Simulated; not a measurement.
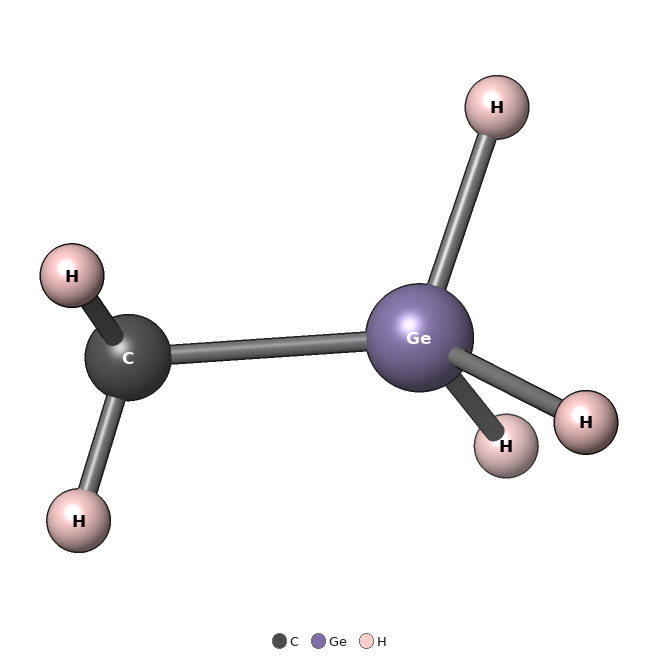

State: charge −1, singlet. The geometry was computed by an optimisation with PBE0-D4/def2-TZVPD. No frequency run is at hand to confirm it as a minimum. Level of theory: RKS r2SCAN-D4/def2-TZVPPD.

**What is the dispersion correction?**

−2.9 kJ/mol.

Time and hardware: the r2SCAN-D4/def2-TZVPPD run behind this (7 atoms in its input) needed 4 s of wall time on 2 threads of Arm Neoverse V1. The host was shared, so the time is rough. The program was a development build.
